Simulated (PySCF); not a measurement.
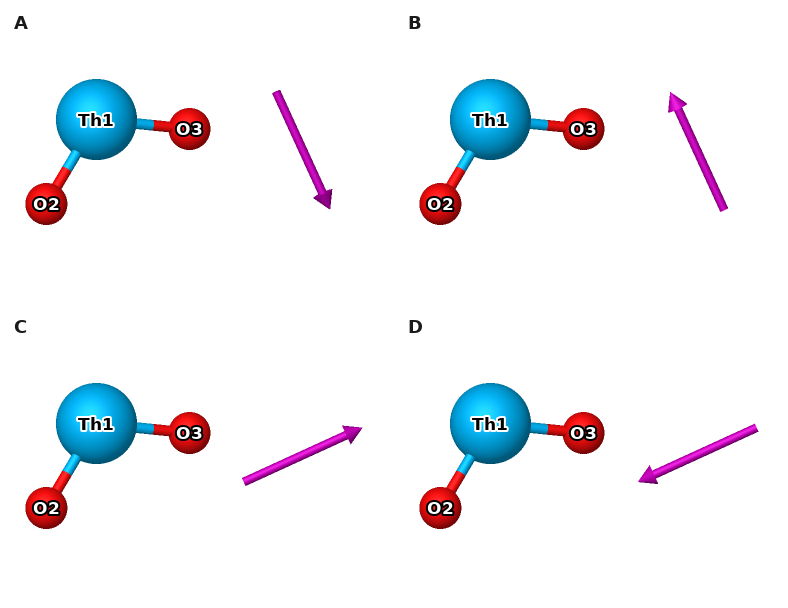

The same molecule four times, each with an arrow. The species is neutral and a spin singlet. The geometry was computed by an optimisation with B3LYP/RSC97/def2-TZVP with core potentials. Method: RKS-based B3LYP, Th Stuttgart RSC 1997 with ECP60, O def2-TZVP; scalar-relativistic core potentials; density fitting (PySCF 2.14.0).

Question: Which arrow points along the dipole moment, from the negative to the positive end?

Answer: B. The dipole moment is 6.81 D; it points from the side of O2, O3 to the side of Th1 (the outermost atoms at the two ends).

The search tried a few shapes and spins; others may lie lower.

Run time: the PySCF run behind this (3 atoms in its input) needed 48 s on 4 threads of Arm Neoverse V2. The host was shared, so the time is rough.
